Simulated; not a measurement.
# 1T-IrSSe bilayer (AA) in a perpendicular field, part 2 of 3

Aim: how the 1T-IrSSe bilayer (AA) screens a field along its normal, and what the field does to its bands. A positive field points along +c.

Plane-wave DFT, PBE-D4, built-in PAW.

So far. Step 2 (Relaxation): The lattice constant a goes from 3.456 to 3.581 Å.

**3. Atoms held, field 0, start network**

A sawtooth potential applies the field, turning back in the middle of the vacuum. With the dipole correction the typed value is the field outside the slab. The induced dipole is small, so the SCF threshold is tight.

The cell differs from the one that the last finished run ended in (c 47.967 → 25.397 Å).

input.yaml reads:

```yaml
crystal:
  lattice:
    - [3.5807760093, 0.0, 0.0]
    - [-1.7903880046, 3.1010429893, 0.0]
    - [0.0, 0.0, 25.3969051838]
  atoms:
    - { symbol: Se, position: [0.6666666667, 0.3333333333, 0.3543738867] }
    - { symbol: Ir, position: [0.0, 0.0, 0.4103008848] }
    - { symbol: S, position: [0.3333333333, 0.6666666667, 0.4541499449] }
    - { symbol: Se, position: [0.6666666667, 0.3333333333, 0.5457491651] }
    - { symbol: Ir, position: [0.0, 0.0, 0.6023621202] }
    - { symbol: S, position: [0.3333333333, 0.6666666667, 0.6456261133] }
kpoints:
  mp_grid: { grid: [18, 18, 1] }
  band_path:
    path: [[0, 0, 0], [0.5, 0, 0], [0.33333333, 0.33333333, 0], [0, 0, 0]]
    npoints: 16
hamiltonian:
  xc: pbe
  dispersion: d4
scf:
  occupations: { method: fermi_dirac, width: 0.05 }
  convergence: { dr2_threshold: 1.0e-10 }
efield:
  axis: 3
  dipole_correction: true
  ramp_position: 0.97
  ramp_width: 0.06
  amplitude: 0
output:
  dos: { projected: true, e_range: [-6, 5] }
  bader: true
  write_potential: true
  write_density: true
  volumetric_format: npy
  elf: true
```

Launch:

```console
$ dft run input.yaml --threads 4 --pin off --max-ram 12288MiB --backend cpu --events-out ev --progress --plain --runs-dir out
```

Numbers of over 12 decimals in the logs are rounded to 6 here.

Log:

```text
[...]
Crystal: 6 atoms, lattice volume = 282.011 Å³
Basis set: ecut = 420 eV, 5395 PW (Γ)
Bands: 47, of which v1, the nominal top of the filled ones, is band 39 counted from 1 (38 counted from 0)
Symmetry: 6 space group operations
[...]
k-points: 37 of 324 (time reversal used)
[...]
SCF iter   1: F=—  HF=-36617.054035 eV  |F-HF|=—  |Δ(HF+E_count)|=         —  Δρ=9.88e-3  dr2=5.43e0  ethr=1.77e-3  p=-0.053 e·Å  D=-3.42e-2 V/Å  ΔV_dip=0.87 eV  dr2_dipole=2.13e0  V_vac-E_F(+/−)=5.61/4.74 eV  ⟨swp⟩=8.5  Hψ=7546  notcnv=0  defer=26
efield: sawtooth ramp at fractional position 0.9700 (set: `efield.ramp_position`, or a place that a band, a saddle search or an elastic batch's reference lends), width 0.0600; the density the first Hamiltonian is built on has a dipole p = -0.053 e·Å; the dipole correction subtracts the counter field D = -3.42e-2 V/Å, which shifts the + side's vacuum level by +0.87 eV against the − side's; the planar-averaged density in the ramp window peaks in size at 1.6e-5 e/Å³
[...]
SCF iter   2: F=—  HF=-36617.036814 eV  |F-HF|=—  |Δ(HF+E_count)|=   1.72e-2  Δρ=1.18e-2  dr2=6.95e0  ethr=1.77e-3  p=0.025 e·Å  D=1.61e-2 V/Å  ΔV_dip=-0.41 eV  dr2_dipole=2.49e0  V_vac-E_F(+/−)=5.25/5.65 eV  ⟨swp⟩=2.2  Hψ=2166  notcnv=0  defer=111
[...]
SCF iter  12: F=-36616.930715 eV  HF=-36616.930715 eV  |F-HF|=6.55e-11  |Δ(HF+E_count)|=  1.46e-11  Δρ=7.94e-8  dr2=2.88e-11  ethr=1.00e-12  p=-0.001 e·Å  D=-7.15e-4 V/Å  ΔV_dip=0.02 eV  dr2_dipole=8.96e-13  V_vac-E_F(+/−)=5.42/5.40 eV  ⟨swp⟩=13.7  Hψ=6042  notcnv=0
SCF 1 converged in 12 iterations: F = -36616.930715 eV  dr2 = 2.88e-11
[...]
NSCF: frozen V_eff on 49 k-points
efield: sawtooth ramp at fractional position 0.9700 (kept from the solve that this one continues, or follows in the run), width 0.0600; the density the first Hamiltonian is built on has a dipole p = -0.001 e·Å; the dipole correction subtracts the counter field D = -7.15e-4 V/Å, which shifts the + side's vacuum level by +0.02 eV against the − side's; the planar-averaged density in the ramp window peaks in size at 1.1e-5 e/Å³
[...]
SCF converged after 12 iterations
Free energy (F): -36616.930715 eV
[...]
Internal energy: -36616.893020 eV  (E = F + TS)
E sigma→0 (E₀):  -36616.911868 eV
Entropy (-TS):   -0.037695 eV (-6.283 meV/atom)
Fermi energy:    1.571744 eV
Dipole field:    D = -0.000716 V/Å  (p = -0.001116 e·Å, saw-weighted, corrected)
Work function:   Φ+ = 5.4188 eV   Φ− = 5.4006 eV
Levels:          The Fermi level and band energies are counted from a zero that moves with the ramp; work functions are not
[...]
--- Band table (eV; the first three rows and the last of 37) ---
  k-point 0: bands = [... 35 lower, 0.9574, 1.1707, 1.2655, 1.2655, 1.9419, 4.7299, 4.7299, 5.3166, ... 4 higher]
  k-point 1: bands = [... 35 lower, 1.0204, 1.0696, 1.3144, 1.5232, 2.1502, 4.4810, 4.6549, 5.0578, ... 4 higher]
  k-point 2: bands = [... 35 lower, 1.0055, 1.1511, 1.4260, 1.7409, 2.3948, 4.0873, 4.4800, 4.5120, ... 4 higher]
  k-point 36: bands = [... 35 lower, 0.0324, 0.7208, 1.0408, 1.2329, 1.6022, 3.3017, 3.9328, 4.0162, ... 4 higher]
--- Bader charges: 6 sites ---
  site symbol  charge [e]  shift [e]
     0     Se     -0.1246     0.0023
     1     Ir      0.3903     0.0089
     2      S     -0.3119     0.0066
     3     Se     -0.0792     0.0020
     4     Ir      0.3969     0.0087
     5      S     -0.2716     0.0067
  estimated error of the sums over rays = 5.9e-4 e
```

The job ended after 28 s (4 threads of Intel Xeon Platinum 8488C (Sapphire Rapids), shared host; peak memory 1 GiB).

In the SCF lines HF is the Harris–Foulkes energy and dr2 the Hartree energy of the density residual, in eV; the loop may stop once dr2 is under the threshold and the program's other checks hold. Hψ counts applications of the Hamiltonian.

This step gave:

| Property | Result |
| --- | --- |
| energy at zero smearing | -36616.9119 eV |
| work function, upper face | 5.419 eV |
| dipole along the normal | -0.001116 e·Å |

Running mean over a fixed 2.7 Å (it still follows the layers) of the planar mean; the ramp of the sawtooth is left out. The electron's electrostatic potential energy less the Fermi level by z:

```
z (Å)  electron's electrostatic potential energy less the Fermi level (eV)
    3                                                                 5.40
    4                                                                 5.40
    5                                                                 5.40
    6                                                                 5.35
    7                                                                 4.53
    8                                                                 1.38
    9                                                                -3.75
   10                                                                -8.48
   11                                                                -8.39
   12                                                                -3.77
   13                                                                -1.54
   14                                                                -4.80
   15                                                                -8.82
   16                                                                -7.91
   17                                                                -1.72
   18                                                                 3.60
   19                                                                 5.33
   20                                                                 5.41
   21                                                                 5.42
   22                                                                 5.42
```

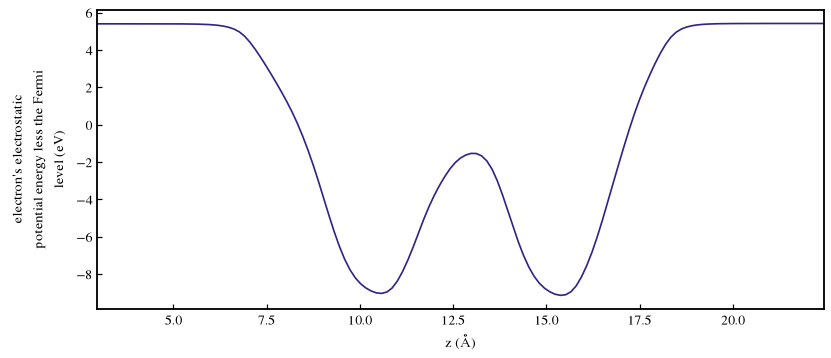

Electron's electrostatic potential energy less the Fermi level, plotted against z.

The density of states has structure finer than the step of the table below, so its rows give means over 0.5 eV, whole bins alone (the curve runs from -6 to 1.99 eV). Peaks (eV: height): -5.61: 15.2, -4.95: 11.9, -4.73: 15.4, -4.07: 22.8, -3.68: 11.8, -3.60: 11.7, -1.53: 29.3.

Table of density of states by energy, zero at the Fermi level; means over each step:

```
energy (eV)  density of states (states/eV a cell)
       -5.5                                  6.99
       -5.0                                  7.84
       -4.5                                  3.71
       -4.0                                  4.02
       -3.5                                  5.77
       -3.0                                  4.77
       -2.5                                  4.19
       -2.0                                  3.35
       -1.5                                  8.25
       -1.0                                  6.01
       -0.5                                  5.42
        0.0                                  4.85
        0.5                                  1.53
        1.0                                 0.351
        1.5                               0.00953
```

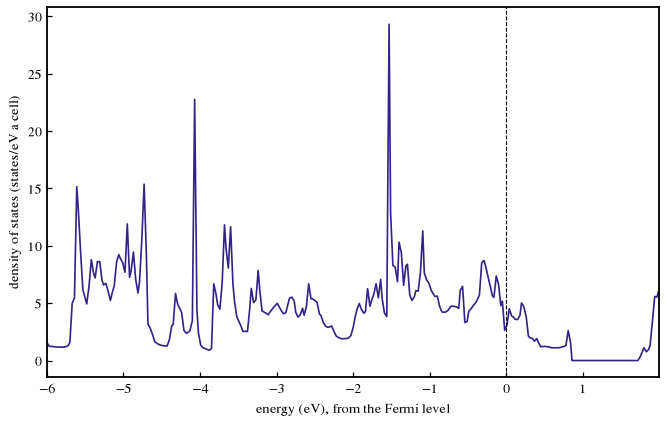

Density of states against energy.

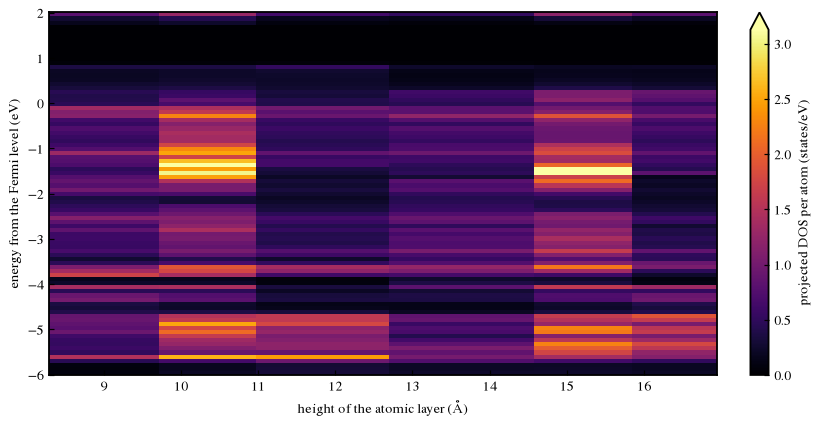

Projected DOS per atom over height of the atomic layer and energy from the Fermi level. Layers: Se Ir S Se Ir S from below.

Electronic bands along the path, in eV, zero at the Fermi level:

```
point  band 36  band 37  band 38  band 39  band 40  band 41  band 42  band 43
    Γ    -0.61    -0.40    -0.31    -0.31     0.37     3.16     3.16     3.74
    M    -1.43    -1.28    -1.26    -1.14    -0.98     2.74     2.75     3.36
    K    -1.54    -0.85    -0.53    -0.34     0.03     1.73     2.36     2.44
    Γ    -0.61    -0.40    -0.31    -0.31     0.37     3.16     3.16     3.74
```

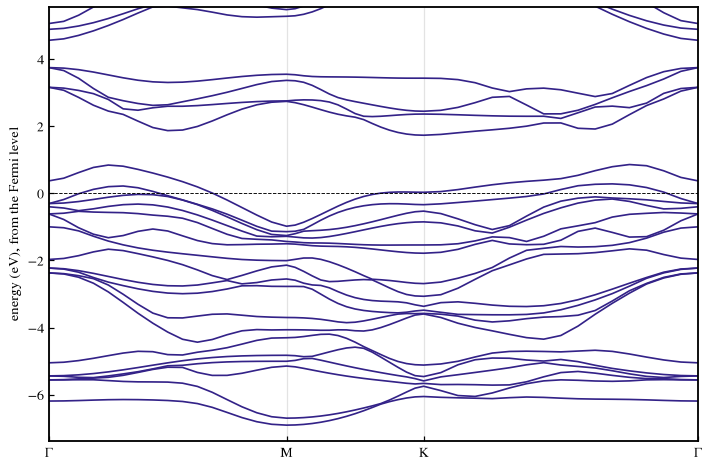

Electronic bands along the path.

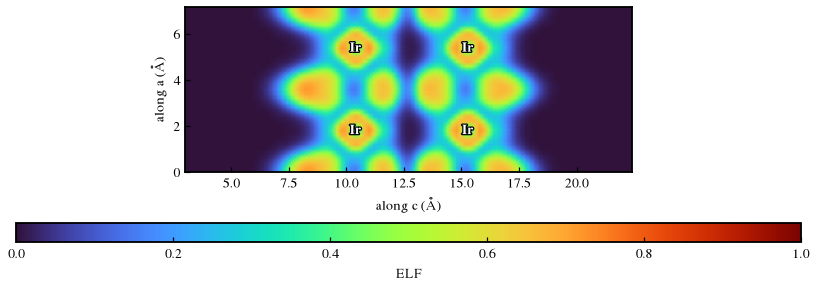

ELF in the ca plane at fractional y = 0.000, with atoms of Ir within 0.2 Å of it. It is the smooth field of the valence electrons, not physical close to the nuclei. The map starts off the cell's origin, so that atoms lie inside it. The far vacuum is left out of the map.

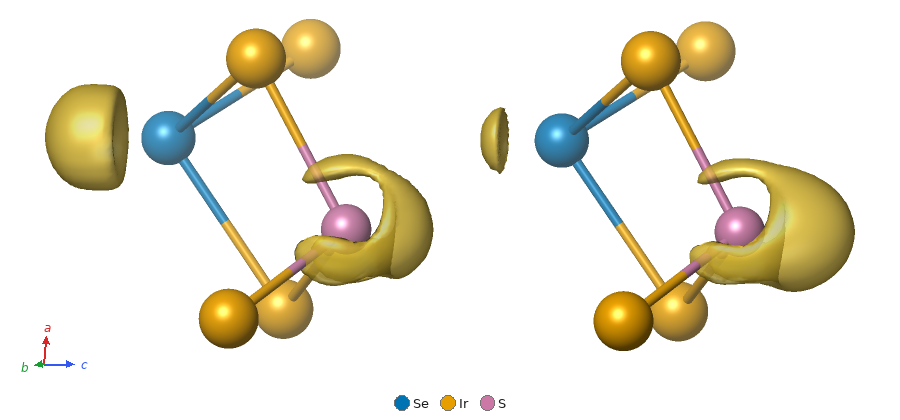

Surface of ELF = 0.85.

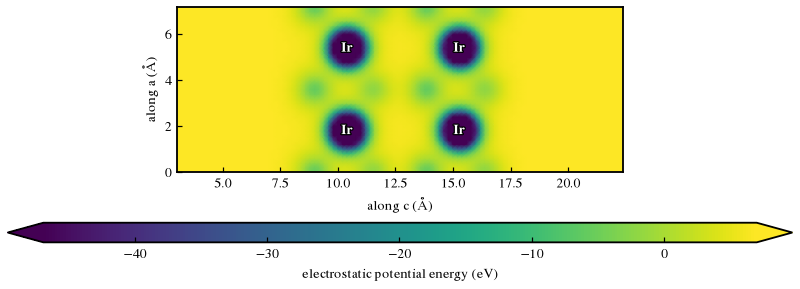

Electrostatic potential energy in the ca plane at fractional y = 0.000, with atoms of Ir within 0.2 Å of it. With pseudopotentials it is smooth inside the atoms' cores, unlike the true potential. The map starts off the cell's origin, so that atoms lie inside it. The far vacuum is left out of the map.

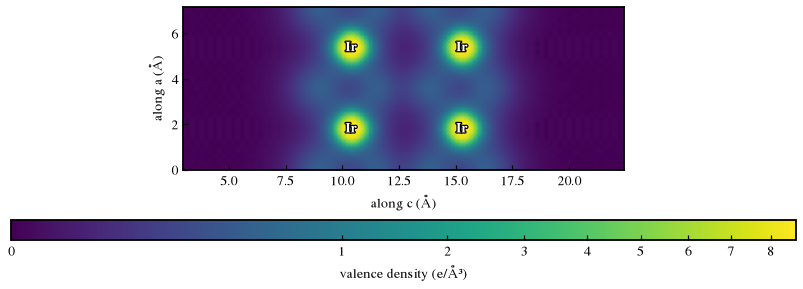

Valence density in the ca plane at fractional y = 0.000, with atoms of Ir within 0.2 Å of it. It is the smooth field of the valence electrons, not physical close to the nuclei. The map starts off the cell's origin, so that atoms lie inside it. The colour scale is stretched toward low values. The far vacuum is left out of the map.

The work function of the upper face is 5.42 eV.

**4. Single point, field 0.05 V/Å**

Changes to input.yaml since step 3:

```diff
@@ -28,6 +28,4 @@
   ramp_width: 0.06
-  amplitude: 0
+  amplitude: 0.05
 output:
-  dos: { projected: true, e_range: [-6, 5] }
-  bader: true
   write_potential: true
@@ -35,2 +33 @@
   volumetric_format: npy
-  elf: true
```

Log:

```text
[...]
Crystal: 6 atoms, lattice volume = 282.011 Å³
Basis set: ecut = 420 eV, 5395 PW (Γ)
Bands: 47, of which v1, the nominal top of the filled ones, is band 39 counted from 1 (38 counted from 0)
Symmetry: 6 space group operations
[...]
k-points: 37 of 324 (time reversal used)
[...]
k-point 0: bands = [... 35 lower, 0.9553, 1.1721, 1.2630, 1.2630, 1.9399, 4.7278, 4.7278, 5.3142, ... 4 higher]
  k-point 1: bands = [... 35 lower, 1.0182, 1.0671, 1.3118, 1.5235, 2.1480, 4.4790, 4.6528, 5.0555, ... 4 higher]
  k-point 2: bands = [... 35 lower, 1.0017, 1.1490, 1.4234, 1.7416, 2.3925, 4.0854, 4.4778, 4.5095, ... 4 higher]
  k-point 36: bands = [... 35 lower, 0.0307, 0.7183, 1.0370, 1.2311, 1.6009, 3.2977, 3.9315, 4.0132, ... 4 higher]
[key lines of the parts left out:]
SCF converged after 11 iterations
Free energy (F): -36616.931392 eV
Fermi energy:    1.569941 eV
Dipole field:    D = 0.018086 V/Å  (p = 0.028187 e·Å, saw-weighted, corrected)
```

The job ended after 16 s (4 threads; peak memory 0.97 GiB).

The dipole is 0.0282 e·Å, 0.0293 e·Å from its value without field.

**5. Single point, field -0.05 V/Å**

Changes to input.yaml since step 4:

```diff
@@ -28,3 +28,3 @@
   ramp_width: 0.06
-  amplitude: 0.05
+  amplitude: -0.05
 output:
```

Log:

```text
[...]
Crystal: 6 atoms, lattice volume = 282.011 Å³
Basis set: ecut = 420 eV, 5395 PW (Γ)
Bands: 47, of which v1, the nominal top of the filled ones, is band 39 counted from 1 (38 counted from 0)
Symmetry: 6 space group operations
[...]
k-points: 37 of 324 (time reversal used)
[...]
k-point 0: bands = [... 35 lower, 0.9594, 1.1691, 1.2679, 1.2679, 1.9437, 4.7317, 4.7317, 5.3188, ... 4 higher]
  k-point 1: bands = [... 35 lower, 1.0223, 1.0718, 1.3168, 1.5227, 2.1522, 4.4828, 4.6568, 5.0600, ... 4 higher]
  k-point 2: bands = [... 35 lower, 1.0091, 1.1531, 1.4284, 1.7399, 2.3970, 4.0890, 4.4818, 4.5141, ... 4 higher]
  k-point 36: bands = [... 35 lower, 0.0340, 0.7232, 1.0443, 1.2344, 1.6033, 3.3056, 3.9338, 4.0190, ... 4 higher]
[key lines of the parts left out:]
SCF converged after 11 iterations
Free energy (F): -36616.931503 eV
Fermi energy:    1.573336 eV
Dipole field:    D = -0.019512 V/Å  (p = -0.030409 e·Å, saw-weighted, corrected)
```

It took 17 s on 4 threads; peak memory 0.96 GiB.

The dipole is -0.0304 e·Å, -0.0293 e·Å from its value without field.

**6. Atoms held, field 0.1 V/Å**

Changes to input.yaml since step 5:

```diff
@@ -26,5 +26,5 @@
   dipole_correction: true
-  ramp_position: 0.97
-  ramp_width: 0.06
-  amplitude: -0.05
+  ramp_position: 0.9508
+  ramp_width: 0.0925
+  amplitude: 0.1
 output:
```

Log:

```text
[...]
Crystal: 6 atoms, lattice volume = 282.011 Å³
Basis set: ecut = 420 eV, 5395 PW (Γ)
Bands: 47, of which v1, the nominal top of the filled ones, is band 39 counted from 1 (38 counted from 0)
Symmetry: 6 space group operations
[...]
k-points: 37 of 324 (time reversal used)
[...]
k-point 0: bands = [... 35 lower, 0.9576, 1.1781, 1.2649, 1.2649, 1.9425, 4.7302, 4.7302, 5.3164, ... 4 higher]
  k-point 1: bands = [... 35 lower, 1.0205, 1.0692, 1.3138, 1.5283, 2.1503, 4.4814, 4.6552, 5.0576, ... 4 higher]
  k-point 2: bands = [... 35 lower, 1.0025, 1.1514, 1.4253, 1.7469, 2.3946, 4.0880, 4.4803, 4.5117, ... 4 higher]
  k-point 36: bands = [... 35 lower, 0.0334, 0.7202, 1.0379, 1.2340, 1.6041, 3.2981, 3.9348, 4.0147, ... 4 higher]
[key lines of the parts left out:]
SCF converged after 11 iterations
Free energy (F): -36616.933534 eV
Fermi energy:    1.572665 eV
Dipole field:    D = 0.036890 V/Å  (p = 0.057492 e·Å, saw-weighted, corrected)
```

Run time: 17 s. Hardware: 4 threads; peak memory 0.95 GiB.

The dipole is 0.0575 e·Å, 0.0586 e·Å from its value without field.

**7. Atoms held, field 0.2 V/Å**

Changes to input.yaml since step 6:

```diff
@@ -28,3 +28,3 @@
   ramp_width: 0.0925
-  amplitude: 0.1
+  amplitude: 0.2
 output:
```

Log:

```text
[...]
Crystal: 6 atoms, lattice volume = 282.011 Å³
Basis set: ecut = 420 eV, 5395 PW (Γ)
Bands: 47, of which v1, the nominal top of the filled ones, is band 39 counted from 1 (38 counted from 0)
Symmetry: 6 space group operations
[...]
k-points: 37 of 324 (time reversal used)
[...]
k-point 0: bands = [... 35 lower, 0.9568, 1.1845, 1.2634, 1.2634, 1.9421, 4.7296, 4.7296, 5.3153, ... 4 higher]
  k-point 1: bands = [... 35 lower, 1.0198, 1.0679, 1.3123, 1.5325, 2.1495, 4.4808, 4.6547, 5.0566, ... 4 higher]
  k-point 2: bands = [... 35 lower, 0.9985, 1.1508, 1.4238, 1.7520, 2.3935, 4.0875, 4.4797, 4.5104, ... 4 higher]
  k-point 36: bands = [... 35 lower, 0.0335, 0.7187, 1.0341, 1.2341, 1.6050, 3.2936, 3.9359, 4.0124, ... 4 higher]
[key lines of the parts left out:]
SCF converged after 11 iterations
Free energy (F): -36616.942215 eV
Fermi energy:    1.572705 eV
Dipole field:    D = 0.074513 V/Å  (p = 0.116128 e·Å, saw-weighted, corrected)
```

Run time: 17 s. Hardware: 4 threads; peak memory 0.97 GiB.

The dipole is 0.116 e·Å, 0.117 e·Å from its value without field.

**8. Atoms held, field 0.3 V/Å**

Changes to input.yaml since step 7:

```diff
@@ -26,6 +26,8 @@
   dipole_correction: true
-  ramp_position: 0.9508
-  ramp_width: 0.0925
-  amplitude: 0.2
+  ramp_position: 0.948
+  ramp_width: 0.0982
+  amplitude: 0.3
 output:
+  dos: { projected: true, e_range: [-6, 5] }
+  bader: true
   write_potential: true
@@ -33 +35,2 @@
   volumetric_format: npy
+  elf: true
```

Log:

```text
[...]
Crystal: 6 atoms, lattice volume = 282.011 Å³
Basis set: ecut = 420 eV, 5395 PW (Γ)
Bands: 47, of which v1, the nominal top of the filled ones, is band 39 counted from 1 (38 counted from 0)
Symmetry: 6 space group operations
[...]
k-points: 37 of 324 (time reversal used)
[...]
k-point 36: bands = [... 35 lower, 0.0325, 0.7162, 1.0292, 1.2332, 1.6049, 3.2879, 3.9358, 4.0089, ... 4 higher]
--- Bader charges: 6 sites ---
  site symbol  charge [e]  shift [e]
     0     Se     -0.1445     0.0023
     1     Ir      0.3916     0.0090
     2      S     -0.3120     0.0066
     3     Se     -0.0786     0.0020
     4     Ir      0.3980     0.0087
     5      S     -0.2546     0.0067
  estimated error of the sums over rays = 5.9e-4 e
[key lines of the parts left out:]
SCF converged after 11 iterations
Free energy (F): -36616.956762 eV
Fermi energy:    1.571658 eV
Dipole field:    D = 0.112167 V/Å  (p = 0.174811 e·Å, saw-weighted, corrected)
```

Elapsed: 34 s, on 4 threads; peak memory 0.96 GiB; 2.2 min of CPU time.

The dipole is 0.175 e·Å, 0.176 e·Å from its value without field.

[end of part 2 of 3]

[Logs are printed without paths, hosts, clocks, repeated set-up lines and the standing remarks that a program may print on its own settings, such as how far it seeks lower states.]

[Hosts, paths, dates, database ids (printed as entryN), source tags and the programs' standing remarks are cut or masked in the printed files.]

[Maps of the electrostatic potential energy from the program leave out the sawtooth potential of an applied field or a dipole correction, so their vacuum need not be flat; planar profiles and work functions include it.]
